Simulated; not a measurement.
# Gate voltage at the highest density: graphene 3 layers, ABC

A layer charged from two gates alike needs a voltage that grows with the carrier density; the slope is e over the total capacitance.

Set-up. Plane waves with PAW datasets (the program's set soft_2), PBE-D3(BJ); isolated slab, charged sheets 4.5 Å from the outer atoms behind model barriers, atoms held, Fermi-Dirac smearing of 0.02585 eV. The voltage is that of the gates (their mean) against the layer's Fermi level, from the uncharged case, which has no gap over 0.05 eV.

| run | added electrons (10¹³ per cm²) | gate voltage (V) |
| --- | --- | --- |
| run 1 | −1.00 | −0.44 |
| run 2 | −2.00 | −0.86 |
| run 3 | −4.00 | −1.61 |
| run 4 | −7.00 | −2.68 |
| run 5 | −11.00 | ? |

Q: Estimate the withheld value from the rows shown.

A least-squares line through the 4 rows shown has slope 0.3712 and intercept −0.0983; no row lies more than 0.03 V off it. The capacitance is 1.602/0.3712 = 4.32 µF/cm², against 3.94 µF/cm² for plates 4.5 Å apart in vacuum on both sides; it is the larger, as where the added charge has its centre outside the outer atoms (not examined here). The line misses the origin, so the series is curved at low densities. At −11.00 it gives 0.3712 × (−11.00) + (−0.0983) = −4.18 V, beyond the rows fitted. Rounding and scatter of the rows alone allow about ±0.074 V there.

The run itself gives −4.07 V: a miss of +0.11 V, or 2.7 % of the value. The capacitance rises a little towards the highest density, as where a small density of states, a quantum capacitance in series, grows with doping.

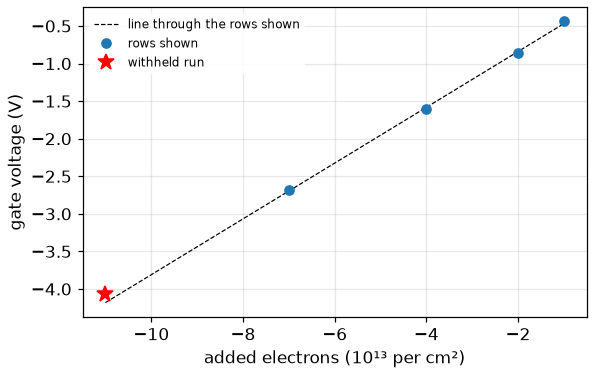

The fit and the withheld run.

**Limits.** The gates are model sheets, not atoms, and low densities sample few k-points.

Measured cost of this study's runs, whether or not they are used above (PBE-D3(BJ), C, 6 atoms, cutoff 420 eV), all on 4 threads of Arm Neoverse V2, shared host:

| run | charge | k-mesh | wall time |
| --- | --- | --- | --- |
| cell relaxation | 0 | 18×18×1 | 9.1 s |
| SCF, bands and DOS | 0 | 114×114×1 | 2.7 min |
| SCF | +0.005264 | 114×114×1 | 3.1 min |
| SCF | +0.010526 | 114×114×1 | 3.1 min |
| SCF | +0.021054 | 114×114×1 | 3.1 min |
| SCF | +0.036844 | 114×114×1 | 3 min |
| SCF | +0.057898 | 114×114×1 | 3 min |
| SCF, bands and DOS | -0.010526 | 114×114×1 | 3.1 min |
| SCF, bands and DOS | -0.03158 | 114×114×1 | 2.9 min |
